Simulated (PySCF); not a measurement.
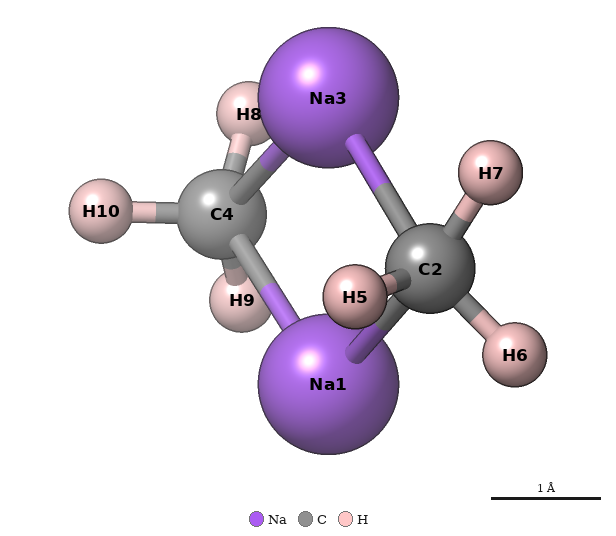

Orthographic view. Atoms fade into the background with distance from the viewer. The geometry was computed by an optimisation with PBE0-D3(BJ)/def2-SVP. No frequency run is at hand to confirm it as a minimum.

Write a Z-matrix (Å, degrees) in the order of the atom numbers, with these reference atoms: 2 to 1; 3 to 2, 1; 4 to 1, 2, 3; 5 to 2, 1, 4; 6 to 2, 5, 1; 7 to 2, 5, 6; 8 to 4, 1, 2; 9 to 4, 8, 3; 10 to 4, 8, 9.

```
Na 
C    1   2.467
Na   2   2.471   1    65.2
C    1   2.468   2   114.9   3    -1.4
H    2   1.111   1   106.0   4   108.8
H    2   1.112   5   104.2   1   -93.0
H    2   1.113   5   103.5   6  -106.1
H    4   1.112   1   140.7   2    51.9
H    4   1.113   8   101.8   3  -143.6
H    4   1.110   8   104.0   9  -107.6
```

The PBE0-D3(BJ)/def2-SVP geometry optimisation behind this (10 atoms in its input) took 28 s of wall time on one thread (processor not recorded).
